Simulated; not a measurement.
# Bond lengths in Al₀.₂₅In₀.₇₅N

A wurtzite-type alloy, Al₀.₂₅In₀.₇₅N, in a cell of 72 atoms. Computed with PBE (a plane-wave cutoff of 420 eV and 2 × 2 × 1 k-points). The mixed sites were filled at random, and cell and atoms were relaxed.

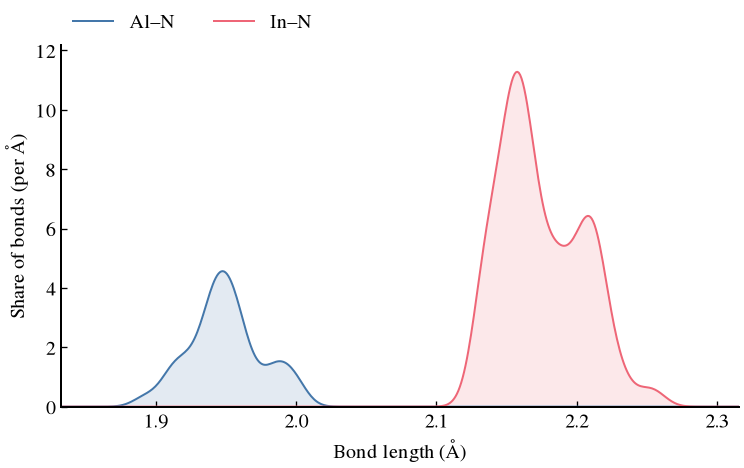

Al–N bonds average 1.950 Å and In–N bonds 2.175 Å. That is a difference of 0.23 Å between atoms that share one kind of site, so the atoms round them have to move. The mean over all bonds is 2.118 Å, though only 1 % of them come within 0.01 Å of it. The curves are smoothed by 0.009 Å.

Cost of the run (cell relaxation, PBE, AlIn3N4, 72 atoms, k-mesh 2×2×1, cutoff 420 eV): 3 min of wall time on 4 threads of Arm Neoverse V2, shared host.
